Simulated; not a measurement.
BH2Br and related structures: several calculations on one system

### Relaxation

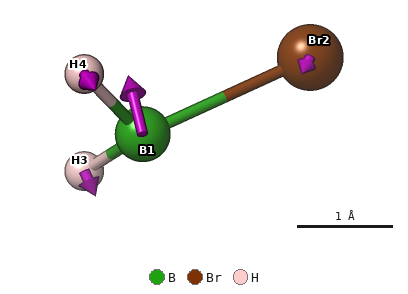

A relaxation of BH₂Br. The starting structure is drawn; purple arrows show the displacements, magnified 3 times. The two geometries are superimposed by the best rigid fit.

Style: ball-and-stick. Shown from a free direction.

Computed with RKS PBE0-D4/def2-TZVP. Set-up: force threshold 0.005 eV/Å; at most 200 steps.

Question: Atoms of which element are displaced furthest, and by how much?

Answer: Boron: up to 0.25 Å, against 0.10 Å for hydrogen.

Question: What did the optimiser do to the structure, and how much energy did it gain?

Answer: After 6 geometry steps the energy has fallen by 0.553 eV. The largest force component goes from 2.8 to under 0.0001 eV/Å. B1 moves most after the best rigid fit: 0.25 Å. Largest moves by element: B 0.25 Å, H 0.10 Å, Br 0.08 Å. Some distances before and after: B1–Br2 1.995 → 1.891 Å, B1–H3 1.200 → 1.189 Å. Bond angles that change, for instance: H3–B1–H4 116.4° → 124.3°, Br2–B1–H3 113.5° → 117.8°.

### Relaxation

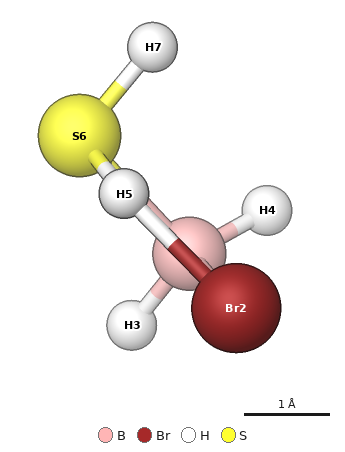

This is the input geometry for a relaxation of BH4SBr (started from a transition state, displaced along its imaginary mode). The picture is a ball-and-stick view, seen from a free direction.

Theory: RKS PBE0-D4/def2-TZVP.

Input
```yaml
crystal:
  periodic: [false, false, false]
  atoms:
    - {symbol: B, position_ang: [-0.562219, -0.494159, -0.206047]}
    - {symbol: Br, position_ang: [0.499188, 0.064122, -1.858980]}
    - {symbol: H, position_ang: [-0.530797, -1.696869, -0.083184]}
    - {symbol: H, position_ang: [-1.619261, 0.086844, -0.114116]}
    - {symbol: H, position_ang: [1.193196, 0.366831, -0.116085]}
    - {symbol: S, position_ang: [0.761681, 0.213089, 1.125306]}
    - {symbol: H, position_ang: [0.258110, 1.460144, 1.253106]}
basis:
  gaussian: {orbitals: def2-TZVP}
hamiltonian: {xc: pbe0, dispersion: d4}
relax: {f_tol: 0.005, max_steps: 200}
```

> Predict the outcome.

H5 moves most after the best rigid fit: 0.96 Å. By element the largest moves are H 0.96 Å, Br 0.53 Å, S 0.29 Å, B 0.13 Å. Some distances before and after: Br2–H5 1.900 → 3.181 Å, B1–Br2 2.042 → 1.995 Å, H5–S6 1.323 → 1.347 Å, B1–S6 2.006 → 1.985 Å. Among the angles between lasting bonds that change: B1–S6–H5 68.5° → 100.6°, Br2–B1–S6 95.6° → 108.3°, H4–B1–S6 110.9° → 101.6°. Among other motions, groups turn about B1–S6 by about 40°. The energy falls by 0.702 eV in 8 geometry steps. The largest force component goes from 2.4 to 0.0029 eV/Å.

Step by step:

```
step  E − E(0), eV  largest force component, eV/Å
   0        0.0000                         2.4050
   1       -0.3672                         0.6941
   2       -0.4832                         0.5694
   3       -0.5756                         0.7580
   4       -0.6604                         0.2684
   5       -0.6969                         0.1120
   6       -0.7011                         0.0829
   7       -0.7020                         0.0107
   8       -0.7020                         0.0029
```

Final geometry:

```xyz
7

B    -0.6089   -0.4839   -0.3259
Br    0.0500    0.2697   -2.0521
H    -0.3916   -1.6571   -0.2027
H    -1.7104   -0.1113   -0.0314
H     1.7205    0.1123    0.6508
S     0.4800    0.2827    1.1466
H     0.4603    1.5876    0.8147
```

The end point in the same view:

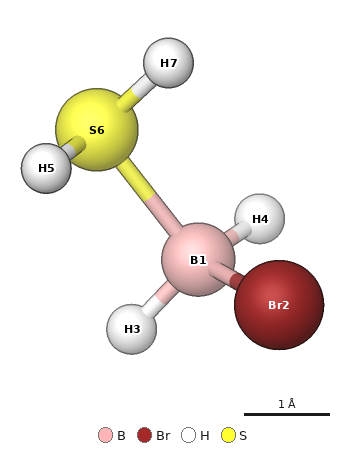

### Reaction

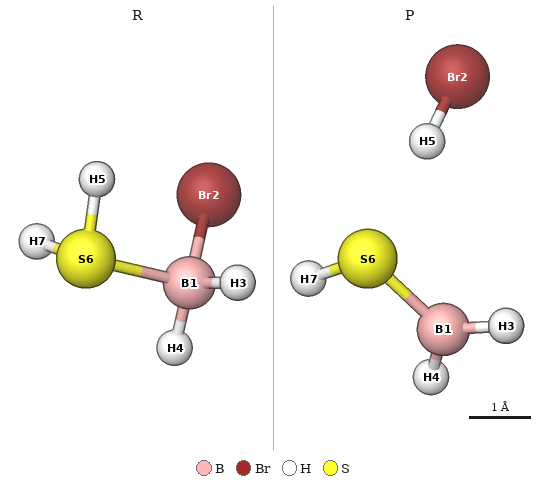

Reactant (R) and product (P) of one elementary step of BH₄SBr. Style: ball-and-stick. Shown at a tilt.

Stationary points at PBE0-D4/def2-TZVP, single-point energies with CCSD(T)/CBS (def2-TZVPP where no basis is named). The energies are electronic, without zero-point or thermal terms, and both ends are the minima reached downhill from the saddle, with any fragments still in contact. CCSD(T)/CBS stands for a frozen-core estimate: MP2 correlation extrapolated from def2-TZVPP and def2-QZVPP, CCSD(T) minus MP2 from the smaller set.

R:
```xyz
7

B    -0.6142   -0.4795   -0.3223
Br    0.0182    0.2949   -2.0491
H    -0.3959   -1.6543   -0.2170
H    -1.7108   -0.1100   -0.0060
H     1.7305    0.1034    0.6252
S     0.4981    0.2683    1.1424
H     0.4741    1.5773    0.8269
```

P:
```xyz
7

B    -0.9961   -0.6665    0.5623
Br    1.9224    0.6669   -2.5243
H    -0.9081   -1.8239    0.2978
H    -2.0118   -0.0543    0.4768
H     1.4424    0.4050   -1.2018
S     0.5014    0.1092    1.1075
H     0.0497    1.3637    1.2818
```

Q: Predict the saddle point between them and the barrier.

A: Counted by bonded pieces, R holds BH₄SBr and P holds BH₃S + HBr. From R over the saddle to P, a bond forms: Br2–H5 (3.18 → 1.61 → 1.43 Å). Bonds break: B1–Br2 (2.00 → 2.35 → 4.45 Å), H5–S6 (1.35 → 1.76 → 2.51 Å). The saddle has one imaginary mode, 600i cm⁻¹. With CCSD(T)/CBS the barrier is 0.89 eV from R and 0.62 eV from P, and P lies 0.27 eV above R.

Saddle geometry:

```xyz
7

B    -0.5952   -0.5052    0.0001
Br    0.6294    0.1226   -1.9064
H    -0.5208   -1.6890   -0.0827
H    -1.6113    0.0965   -0.1278
H     1.1942    0.3430   -0.4151
S     0.6654    0.1791    1.2537
H     0.2383    1.4529    1.2782
```

The saddle point in the same view, with dashed sticks for the bonds that form or break:

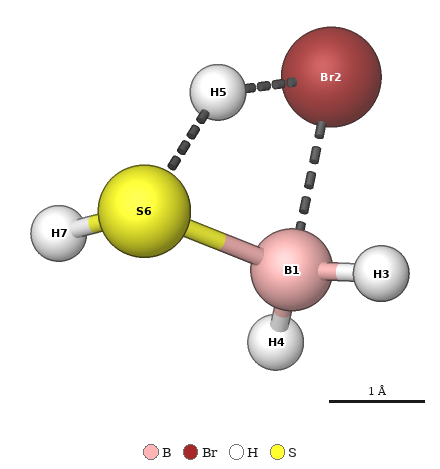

Wall times, where recorded: PBE0-D4/def2-TZVP relaxation (4 atoms), 8 s; PBE0-D4/def2-TZVP (7 atoms), 27 s; PBE0-D4/def2-TZVP vibrational analysis (3 runs, 7 atoms), 79 to 87 s each. They ran on 2 threads (processor not recorded). This isn't a like-for-like benchmark. The program was a development build.
